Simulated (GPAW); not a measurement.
# Screening of a field by 2H-VS2 monolayer

Wanted: the out-of-plane polarisability of 2H-VS2 monolayer.

Main program and level: GPAW 26.7.0; GPAW, PAW setups; layer in a repeated cell with vacuum, relaxation of atoms and in-plane cell, in the first sound run; inputs show where later runs differ.

## (1) Set-up

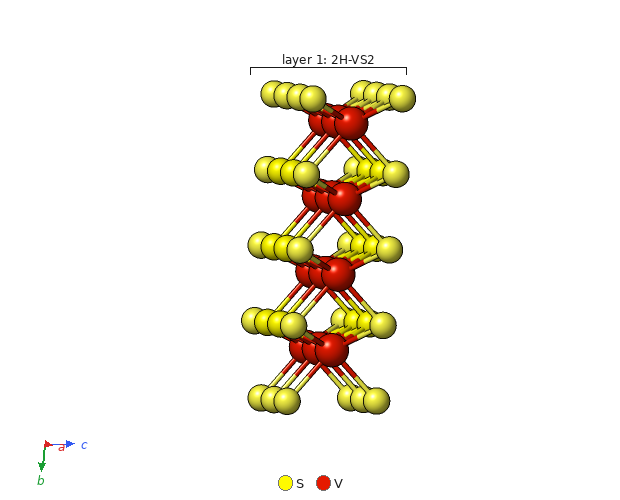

The starting structure, seen from the side, with the c axis across the page (sulfur yellow, vanadium red). 2×3×1 cells are drawn. Some periodic images of atoms are drawn too.

The cell holds 3 atoms: 2 S and 1 V. Its edges and angles: a = 3.170 Å, b = 3.170 Å, c = 21.248 Å, α = 90.0°, β = 90.0°, γ = 120.0°. Vacuum lies along c.

## (2) Relaxation

Forces are removed first; all later runs use this geometry.

run.py reads:

```python
import json
import numpy as np
from ase import Atoms
from ase.filters import FrechetCellFilter
from ase.optimize import BFGS
from gpaw import GPAW, PW

slab = Atoms(
    ['S', 'V', 'S'],
    positions=[
        [-0.00000, 1.83020, 9.00000],
        [0.00000, 0.00000, 10.62425],
        [-0.00000, 1.83020, 12.24849]],
    cell=[[3.17, 0.0, 0.0], [-1.585, 2.7453, 0.0], [0.0, 0.0, 21.2485]],
    pbc=[True, True, True],
    magmoms=[0.0, 1.0, 0.0])

slab.calc = GPAW(mode=PW(600), xc='PBE', kpts={'size': (12, 12, 1), 'gamma': True},
                 occupations={'name': 'fermi-dirac', 'width': 0.05}, nbands='160%',
                 convergence={'density': 1e-05}, maxiter=200,
                 symmetry={'tolerance': 1e-3}, txt='slab.txt')
result = {}
# The in-plane cell is free; stress needs a cell that repeats along all three vectors
path = []
opt = BFGS(FrechetCellFilter(slab, mask=[1, 1, 0, 0, 0, 1]), maxstep=0.2)
opt.attach(lambda: path.append((slab.get_potential_energy(), slab.positions.tolist(), slab.get_forces().tolist())))
result['relaxed'] = bool(opt.run(fmax=0.02, steps=45))
result['path'] = path
result['cell'] = slab.cell.tolist()
print('in-plane lattice', slab.cell.cellpar().round(4)[[0, 1, 5]])
energy = slab.get_potential_energy()
fermi = slab.calc.get_fermi_level()
v = slab.calc.get_electrostatic_potential().mean((0, 1)) - fermi
n = slab.calc.get_pseudo_density().mean((0, 1))
L = slab.cell[2, 2]
z = np.arange(len(v)) * L / len(v)
low, high = slab.positions[:, 2].min(), slab.positions[:, 2].max()
below, above = np.interp([low - 6.8, high + 6.8], z, v)
slopes = [np.interp(x, z, np.gradient(v, z)) for x in (low - 6.8, high + 6.8)]
eps = np.array([[slab.calc.get_eigenvalues(k, s) for k in range(len(slab.calc.get_ibz_k_points()))]
                for s in range(slab.calc.get_number_of_spins())]) - fermi
top, bottom = eps[eps < 0].max(), eps[eps > 0].min()
dipole = slab.get_dipole_moment()[2]
print(f'energy {energy:.4f} eV, Fermi level {fermi:.4f} eV, dipole {dipole:.5f} e A')
print(f'potential 6.8 A off the faces, from the Fermi level: lower {below:.4f} eV, upper {above:.4f} eV')
print(f'slope of the potential there: lower {slopes[0]:.5f}, upper {slopes[1]:.5f} eV/A')
print(f'nearest levels on the mesh: {top:.4f} and {bottom:.4f} eV')
print('magnetic moment', round(slab.get_magnetic_moment(), 3))
result.update(energy=energy, fermi=fermi, dipole=dipole, below=below, above=above, slopes=slopes, edges=[top, bottom],
              z=z.tolist(), v=v.tolist(), n=n.tolist(), positions=slab.positions.tolist(),
              forces=slab.get_forces(apply_constraint=False).tolist(), moments=slab.get_magnetic_moments().tolist())
json.dump(result, open('result.json', 'w'))
```

Run with:

```console
> OMP_NUM_THREADS=1 OPENBLAS_NUM_THREADS=1 python run.py
```

What it wrote:

```text
Step          Energy          fmax
BFGS:    0      -19.090231        1.748368
BFGS:    1      -19.172158        1.431637
BFGS:    2      -19.308592        0.359919
BFGS:    3      -19.315694        0.217897
BFGS:    4      -19.317428        0.186465
BFGS:    5      -19.323461        0.008116
in-plane lattice [  3.1856   3.1856 120.    ]
energy -19.3204 eV, Fermi level -2.5154 eV, dipole -0.00006 e A
potential 6.8 A off the faces, from the Fermi level: lower 5.9489 eV, upper 5.9492 eV
slope of the potential there: lower -0.00005, upper -0.00008 eV/A
nearest levels on the mesh: -0.0330 and 0.0145 eV
magnetic moment 0.955
```

Elapsed: 9.4 min, on 1 thread of Arm Neoverse V2, shared host; peak memory 0.54 GiB.

Numbers from this step:

```
dipole along the normal                    : -5.88e-5 e·Å
levels nearest the Fermi level on the mesh : -0.03304, 0.01452 eV from the Fermi level
site moments                               : -0.03551, 0.8677, -0.03551 μB
sum of the site moments                    : 0.7966 μB
```

The electrostatic potential energy of an electron (without an applied field's), less the Fermi level, planar mean by z:

```csv
z (Å),"electrostatic potential energy of an electron (without an applied field's), less the Fermi level, planar mean (eV)"
0,5.95
2,5.95
4,5.95
6,5.95
8,4.49
10,-5.64
12,-17.1
14,5.81
16,5.95
18,5.95
20,5.95
```

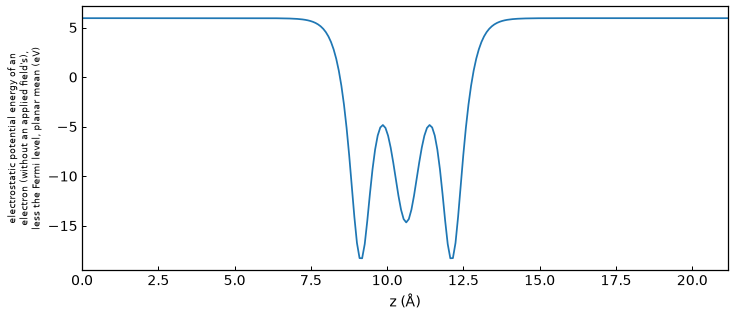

Electrostatic potential energy of an electron (without an applied field's), less the Fermi level, planar mean against z.

Pseudo valence density, planar mean against z:

```csv
z (Å),"pseudo valence density, planar mean (e/Å³)"
6,1.6e-4
8,0.0807
10,0.493
12,0.430
14,0.00763
16,1.6e-5
```

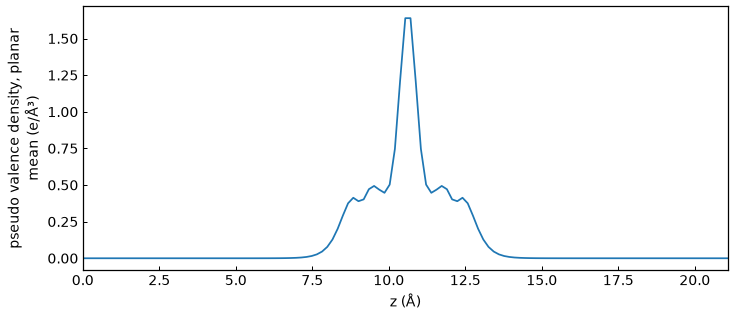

Pseudo valence density, planar mean, plotted against z.

Site moment by atom:

```csv
atom,site moment (μB)
S1,-0.036
V2,0.868
S3,-0.036
```

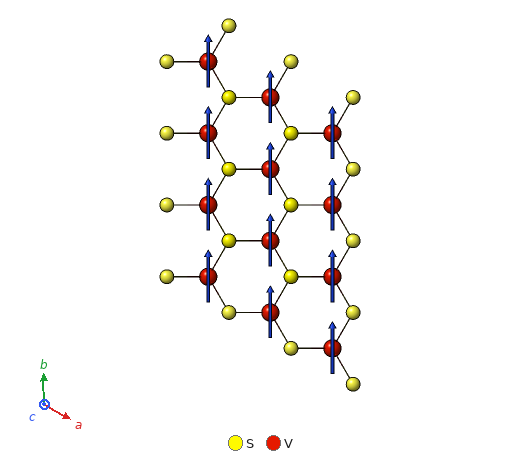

Site moment as arrows, the longest 0.868 μB. Up and down stand for the sign. Arrows give size and sign along the axis of quantisation, drawn up and down the page. 2×3×1 cells are drawn. Some periodic images of atoms are drawn too.

The relaxation lowered the energy of the cell by 0.232 eV (energies extrapolated to zero smearing; the optimiser's log prints free energies). The largest force left on a free atom is 0.0081 eV/Å.

## (3) The slab's potential

With the geometry fixed, the planar mean of the potential gives the vacuum level on each side.

This step: GPAW, PAW setups; slab in vacuum (GPAW 26.7.0).

The cell differs from the one that the last finished run ended in (c 21.248 → 20.990 Å).

Edit run.py of step 2 so:

```diff
@@ -3,4 +3,2 @@
 from ase import Atoms
-from ase.filters import FrechetCellFilter
-from ase.optimize import BFGS
 from gpaw import GPAW, PW
@@ -10,22 +8,15 @@
     positions=[
-        [-0.00000, 1.83020, 9.00000],
-        [0.00000, 0.00000, 10.62425],
-        [-0.00000, 1.83020, 12.24849]],
-    cell=[[3.17, 0.0, 0.0], [-1.585, 2.7453, 0.0], [0.0, 0.0, 21.2485]],
-    pbc=[True, True, True],
+        [-0.00000, 1.83924, 9.00000],
+        [0.00000, 0.00000, 10.49481],
+        [-0.00000, 1.83924, 11.98960]],
+    cell=[[3.18565, 0.0, 0.0], [-1.59282, 2.75885, 0.0], [0.0, 0.0, 20.9896]],
+    pbc=[True, True, False],
     magmoms=[0.0, 1.0, 0.0])
 
-slab.calc = GPAW(mode=PW(600), xc='PBE', kpts={'size': (12, 12, 1), 'gamma': True},
+slab.calc = GPAW(mode=PW(400), xc='PBE', kpts={'size': (12, 12, 1), 'gamma': True},
                  occupations={'name': 'fermi-dirac', 'width': 0.05}, nbands='160%',
                  convergence={'density': 1e-05}, maxiter=200,
+                 poissonsolver={'dipolelayer': 'xy'},
                  symmetry={'tolerance': 1e-3}, txt='slab.txt')
 result = {}
-# The in-plane cell is free; stress needs a cell that repeats along all three vectors
-path = []
-opt = BFGS(FrechetCellFilter(slab, mask=[1, 1, 0, 0, 0, 1]), maxstep=0.2)
-opt.attach(lambda: path.append((slab.get_potential_energy(), slab.positions.tolist(), slab.get_forces().tolist())))
-result['relaxed'] = bool(opt.run(fmax=0.02, steps=45))
-result['path'] = path
-result['cell'] = slab.cell.tolist()
-print('in-plane lattice', slab.cell.cellpar().round(4)[[0, 1, 5]])
 energy = slab.get_potential_energy()
```

What it wrote:

```text
energy -19.2808 eV, Fermi level -2.4738 eV, dipole 0.00008 e A
potential 6.8 A off the faces, from the Fermi level: lower 5.9510 eV, upper 5.9500 eV
slope of the potential there: lower 0.00001, upper -0.00001 eV/A
nearest levels on the mesh: -0.0315 and 0.0161 eV
magnetic moment 0.954
```

The job ended after 49 s (1 thread; peak memory 0.23 GiB).

This step gave:

- dipole along the normal: 7.51e-5 e·Å
- levels nearest the Fermi level on the mesh: -0.03151, 0.01609 eV from the Fermi level
- upper work function: 5.950 eV
- lower work function: 5.951 eV
- site moments: -0.03536, 0.8659, -0.03536 μB
- sum of the site moments: 0.7952 μB

Table of electrostatic potential energy of an electron (without an applied field's), less the Fermi level, planar mean by z:

```csv
z (Å),"electrostatic potential energy of an electron (without an applied field's), less the Fermi level, planar mean (eV)"
0,5.95
1,5.95
2,5.95
3,5.95
4,5.95
5,5.95
6,5.95
7,5.86
8,3.73
9,-18.4
10,-7.42
11,-7.24
12,-18.4
13,3.80
14,5.86
15,5.95
16,5.95
17,5.95
18,5.95
19,5.95
20,5.95
```

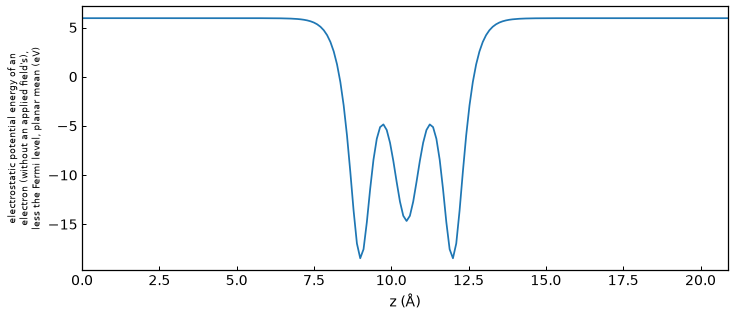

Electrostatic potential energy of an electron (without an applied field's), less the Fermi level, planar mean against z.

Pseudo valence density, planar mean against z:

```csv
z (Å),"pseudo valence density, planar mean (e/Å³)"
4,0
6,2.3e-4
8,0.122
10,0.656
12,0.388
14,0.00515
16,1.1e-5
```

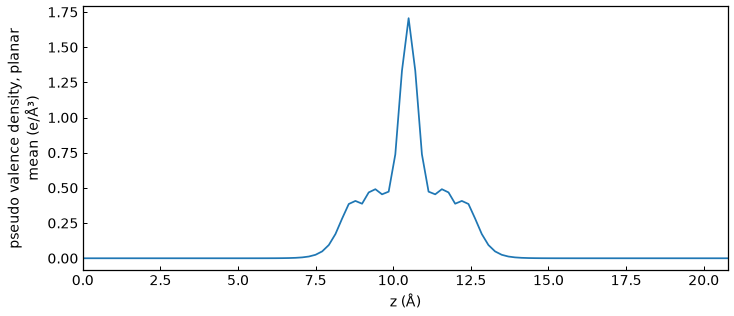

Pseudo valence density, planar mean, plotted against z.

The potential is flat to 9.0e-6 eV/Å where it is read, so the vacuum is wide enough.

## (4) Field on

A uniform field along the normal polarises the slab; the atoms stay fixed, so this is the electronic response alone.

Edit run.py of step 3 so:

```diff
@@ -4,2 +4,3 @@
 from gpaw import GPAW, PW
+from gpaw.external import ConstantElectricField
 
@@ -19,2 +20,3 @@
                  poissonsolver={'dipolelayer': 'xy'},
+                 external=ConstantElectricField(-0.2, [0, 0, 1]),
                  symmetry={'tolerance': 1e-3}, txt='slab.txt')
```

What it wrote:

```text
energy -19.2857 eV, Fermi level -2.4752 eV, dipole -0.04916 e A
potential 6.8 A off the faces, from the Fermi level: lower 5.4463 eV, upper 6.4585 eV
slope of the potential there: lower 0.00001, upper -0.00001 eV/A
nearest levels on the mesh: -0.0313 and 0.0163 eV
magnetic moment 0.954
```

Run time: 3.8 min. Hardware: 1 thread; peak memory 0.4 GiB.

Numbers from this step:

* dipole along the normal: -0.04916 e·Å
* levels nearest the Fermi level on the mesh: -0.03126, 0.01627 eV from the Fermi level
* site moments: -0.03468, 0.8658, -0.03599 μB
* sum of the site moments: 0.7951 μB
* potential below the slab, the applied field's own ramp left out: 5.446 eV from the Fermi level
* potential above the slab, the applied field's own ramp left out: 6.459 eV from the Fermi level

Table of electrostatic potential energy of an electron (without an applied field's), less the Fermi level, planar mean by z:

```csv
z (Å),"electrostatic potential energy of an electron (without an applied field's), less the Fermi level, planar mean (eV)"
0,5.95
2,5.45
4,5.45
6,5.44
8,3.29
10,-7.51
12,-18.1
14,6.36
16,6.46
18,6.46
20,6.46
```

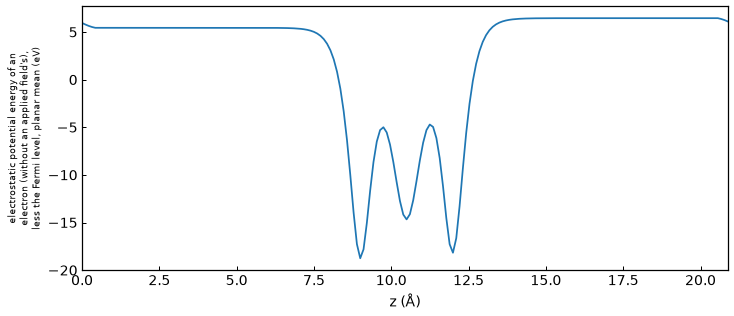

Electrostatic potential energy of an electron (without an applied field's), less the Fermi level, planar mean against z.

The dipole is now -0.0492 e Å, against 7.5e-5 in the run without a field.

## (5) In a field

Edit run.py of step 4 so:

```diff
@@ -20,3 +20,3 @@
                  poissonsolver={'dipolelayer': 'xy'},
-                 external=ConstantElectricField(-0.2, [0, 0, 1]),
+                 external=ConstantElectricField(-0.1, [0, 0, 1]),
                  symmetry={'tolerance': 1e-3}, txt='slab.txt')
```

What it wrote:

```text
energy -19.2820 eV, Fermi level -2.4742 eV, dipole -0.02458 e A
potential 6.8 A off the faces, from the Fermi level: lower 5.6979 eV, upper 6.2039 eV
slope of the potential there: lower 0.00001, upper -0.00001 eV/A
nearest levels on the mesh: -0.0314 and 0.0162 eV
magnetic moment 0.954
```

Elapsed: 3.6 min, on 1 thread; peak memory 0.4 GiB.

Numbers from this step:

| Item | Value |
| --- | --- |
| dipole along the normal | -0.02458 e·Å |
| levels nearest the Fermi level on the mesh | -0.03140, 0.01618 eV from the Fermi level |
| site moments | -0.03502, 0.8659, -0.03568 μB |
| sum of the site moments | 0.7952 μB |
| potential below the slab, the applied field's own ramp left out | 5.698 eV from the Fermi level |
| potential above the slab, the applied field's own ramp left out | 6.204 eV from the Fermi level |

Electrostatic potential energy of an electron (without an applied field's), less the Fermi level, planar mean against z:

```csv
z (Å),"electrostatic potential energy of an electron (without an applied field's), less the Fermi level, planar mean (eV)"
0,5.95
2,5.70
4,5.70
6,5.69
8,3.51
10,-7.47
12,-18.2
14,6.11
16,6.20
18,6.20
20,6.20
```

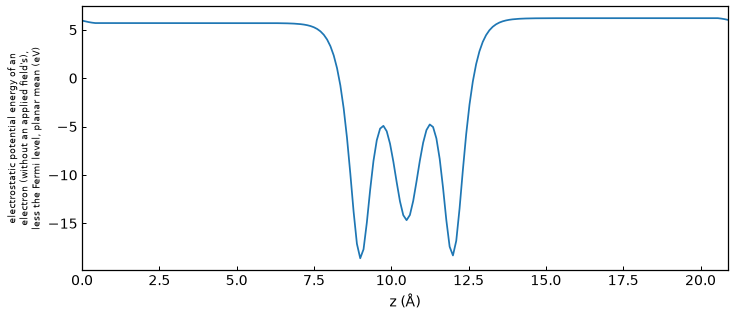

Electrostatic potential energy of an electron (without an applied field's), less the Fermi level, planar mean against z.

The dipole is now -0.0246 e Å, against 7.5e-5 in the run without a field.

## (6) In a field

Edit run.py of step 5 so:

```diff
@@ -20,3 +20,3 @@
                  poissonsolver={'dipolelayer': 'xy'},
-                 external=ConstantElectricField(-0.1, [0, 0, 1]),
+                 external=ConstantElectricField(-0.05, [0, 0, 1]),
                  symmetry={'tolerance': 1e-3}, txt='slab.txt')
```

What it wrote:

```text
energy -19.2811 eV, Fermi level -2.4739 eV, dipole -0.01229 e A
potential 6.8 A off the faces, from the Fermi level: lower 5.8241 eV, upper 6.0770 eV
slope of the potential there: lower 0.00001, upper -0.00001 eV/A
nearest levels on the mesh: -0.0314 and 0.0162 eV
magnetic moment 0.954
```

Run time: 3.5 min. Hardware: 1 thread; peak memory 0.4 GiB.

The electrostatic potential energy of an electron (without an applied field's), less the Fermi level, planar mean by z:

```csv
z (Å),"electrostatic potential energy of an electron (without an applied field's), less the Fermi level, planar mean (eV)"
0,5.95
2,5.82
4,5.82
6,5.82
8,3.62
10,-7.44
12,-18.3
14,5.98
16,6.08
18,6.08
20,6.08
```

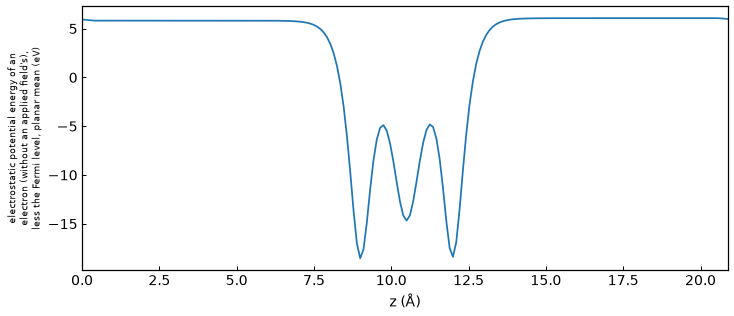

Electrostatic potential energy of an electron (without an applied field's), less the Fermi level, planar mean against z.

## (7) Field on

Edit run.py of step 6 so:

```diff
@@ -20,3 +20,3 @@
                  poissonsolver={'dipolelayer': 'xy'},
-                 external=ConstantElectricField(-0.05, [0, 0, 1]),
+                 external=ConstantElectricField(0.05, [0, 0, 1]),
                  symmetry={'tolerance': 1e-3}, txt='slab.txt')
```

What it wrote:

```text
energy -19.2811 eV, Fermi level -2.4739 eV, dipole 0.01229 e A
potential 6.8 A off the faces, from the Fermi level: lower 6.0771 eV, upper 5.8240 eV
slope of the potential there: lower 0.00001, upper -0.00001 eV/A
nearest levels on the mesh: -0.0314 and 0.0162 eV
magnetic moment 0.954
```

Run time: 3.5 min. Hardware: 1 thread; peak memory 0.4 GiB.

Electrostatic potential energy of an electron (without an applied field's), less the Fermi level, planar mean against z:

```csv
z (Å),"electrostatic potential energy of an electron (without an applied field's), less the Fermi level, planar mean (eV)"
0,5.95
2,6.08
4,6.08
6,6.07
8,3.85
10,-7.40
12,-18.5
14,5.73
16,5.82
18,5.82
20,5.82
```

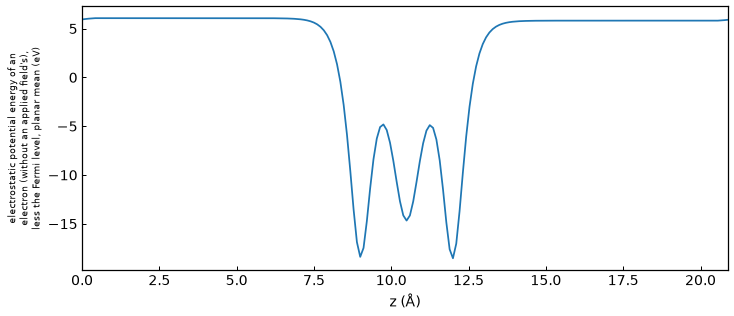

Electrostatic potential energy of an electron (without an applied field's), less the Fermi level, planar mean, plotted against z.

## (8) In a field

Edit run.py of step 7 so:

```diff
@@ -20,3 +20,3 @@
                  poissonsolver={'dipolelayer': 'xy'},
-                 external=ConstantElectricField(0.05, [0, 0, 1]),
+                 external=ConstantElectricField(0.1, [0, 0, 1]),
                  symmetry={'tolerance': 1e-3}, txt='slab.txt')
```

What it wrote:

```text
energy -19.2820 eV, Fermi level -2.4742 eV, dipole 0.02458 e A
potential 6.8 A off the faces, from the Fermi level: lower 6.2040 eV, upper 5.6979 eV
slope of the potential there: lower 0.00001, upper -0.00001 eV/A
nearest levels on the mesh: -0.0314 and 0.0162 eV
magnetic moment 0.954
```

Run time: 3.3 min. Hardware: 1 thread; peak memory 0.4 GiB.

(Continued in part 2 of 2.)

[Logs are printed without paths, hosts, clocks, repeated set-up lines and the standing remarks that a program may print on its own settings, such as how far it seeks lower states.]

[Hosts, paths, dates, database ids (printed as entryN), source tags and the programs' standing remarks are cut or masked in the printed files.]
